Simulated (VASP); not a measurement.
# States at the surface and inside: Y(0001)

A slab of 5 layers with Y(0001) faces, not relaxed. A PBE calculation by VASP (a plane-wave cutoff of 300 eV and 18 × 18 × 1 k-points). The curves give the density of states an atom of a layer. Energies come in steps of 0.2 eV.

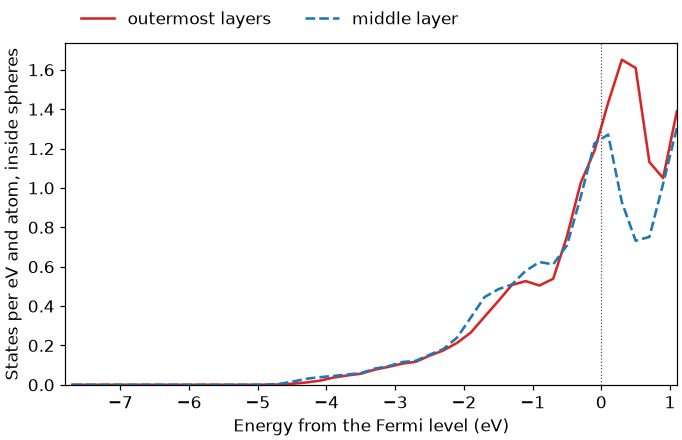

On average between 0 and 1 eV the outermost layers have 1.4 states per eV and atom, the middle layer 0.94.

Measured cost: 5.3 min on 2 MPI ranks of AMD EPYC 7R43 (Zen 3), shared host (VASP, SCF, bands and DOS, PBE, Y, 5 atoms, k-mesh 18×18×1, cutoff 300 eV).
